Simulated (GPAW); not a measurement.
# Mean inner potential of RbCl from a slab

RbCl (space group Fm3̄m, No. 225), a = 6.680 Å. An unrelaxed 13.4 Å thick slab with its faces normal to [001] was run with PBE in GPAW. The curves are averages over planes parallel to the faces: above, the electron density less that of free spherical atoms; below, what this does to the electrostatic potential. Grey lines mark the atomic planes; the vacuum lies on both sides.

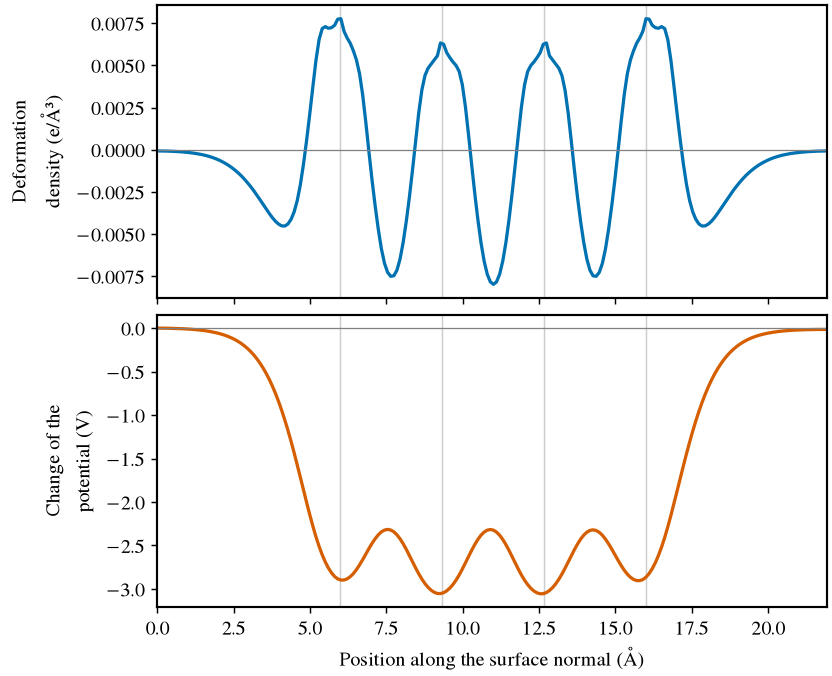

Averaged over the slab the potential changes by −2.67 V. Superposed free atoms alone have a mean inner potential of 10.33 V, so the slab comes to 7.66 V. Free atoms have wide outer clouds; in the solid these are drawn in, which lowers the mean potential.

Values given without a source come from calculations.

Measured cost of the runs behind these results (GPAW, PBE, RbCl, cutoff 450 eV), all on 4 MPI ranks of Arm Neoverse V2, shared host:

| run | atoms | k-mesh | wall time |
| --- | --- | --- | --- |
| SCF and density | 2 | 5×5×5 | 4.6 s |
| slab of the crystal | – | 3×3×1 | 33 s |
